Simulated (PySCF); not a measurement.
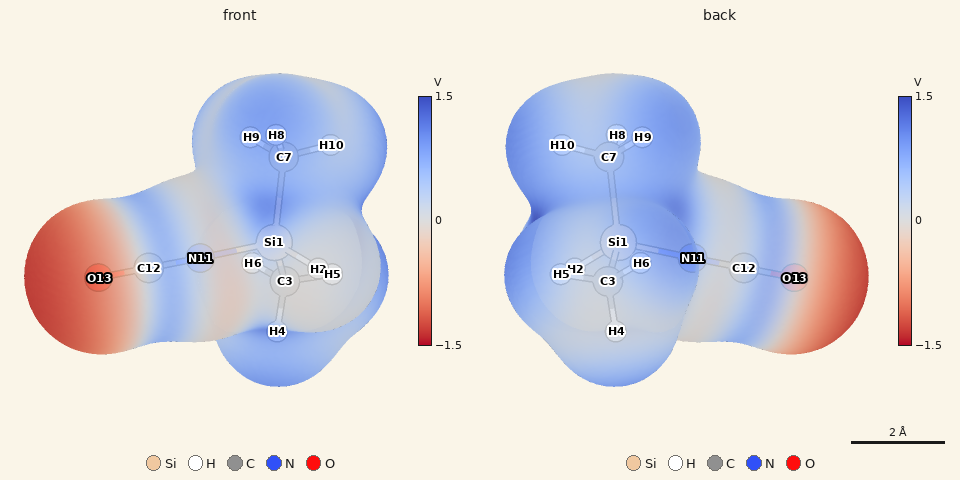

*C$_{3}$H$_{7}$NOSi (SiHMe2(NCO)). The molecular electrostatic potential painted on the density surface at 0.002 e/bohr³, seen from the front and from behind; the colour scale runs from red (negative) to blue (positive).*

Geometry: PBE0-D3(BJ)/def2-SVP.

Method: PBE0/pcSseg-1, SCF density, gas phase, non-relativistic in PySCF 2.14.0.

Input

```
{"job": {"kind": "nmr", "xc": "PBE0", "basis": "pcSseg-1"}, "charge": 0, "multiplicity": 1}
Si     0.012953     0.008028     0.555156
H     -0.040363    -0.110301     2.043375
C      1.787326     0.072332    -0.027573
H      2.334352    -0.831213     0.281565
H      2.304111     0.947928     0.396049
H      1.833796     0.143344    -1.125338
C     -0.973545     1.488948    -0.015906
H     -2.020388     1.415584     0.315473
H     -0.965886     1.559319    -1.114659
H     -0.549254     2.420066     0.391633
N     -0.722516    -1.421851    -0.095248
C     -1.234970    -2.395527    -0.561846
O     -1.734986    -3.348759    -1.020472
```

Command:

```sh
OMP_NUM_THREADS=1 python probes_run.py task.json out
```

> Which sites attract a positive test charge, and which a negative one?

A positive charge is drawn to the negative regions and a negative charge to the positive ones. The most negative region (about −1.3 V) lies over O13, the most positive (about +1.4 V) over Si1. O13 is a likely acceptor of a hydrogen bond.

> How polar is the molecule by this calculation?

Its dipole moment is 2.99 D.

Cost: the PBE0/pcSseg-1 NMR shielding run behind this (13 atoms in its input) took 18 s (wall time) on one thread of Arm Neoverse V2, with a peak memory of 0.66 GiB. The host was shared with other jobs, which can slow a run.
